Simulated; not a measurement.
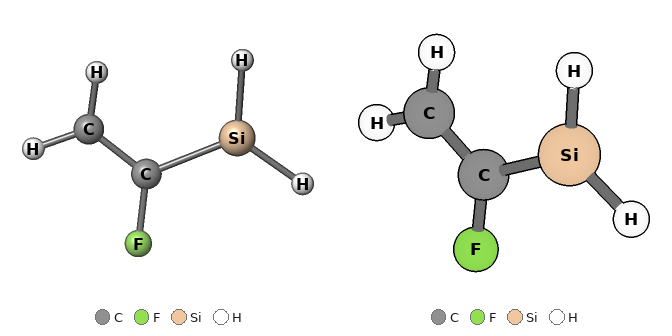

The same structure drawn twice, from different directions.

Charge +1, singlet. The geometry was computed by an optimisation with PBE0-D4/def2-TZVP. No frequency run is at hand to confirm it as a minimum.

Question: Give the formula.

Answer: C2H4FSi(+), 8 atoms: 2 carbon, 4 hydrogen, 1 fluorine and 1 silicon.

Question: How many bonds of each kind are drawn?

Answer: 2 C–H, 2 Si–H, 1 C–C, 1 C–F, 1 C–Si. Sticks follow a distance rule.

Question: How many atoms are distinct by symmetry?

Answer: 8: 1 C, 1 C, 1 F, 1 Si, 1 H, 1 H, 1 H, 1 H.

Timing: the PBE0-D4/def2-TZVP run behind this (8 atoms in its input) needed 38 s of wall time on 2 threads of Intel Xeon Platinum 8259CL. The host was shared, so the time is rough. The program was a development build.
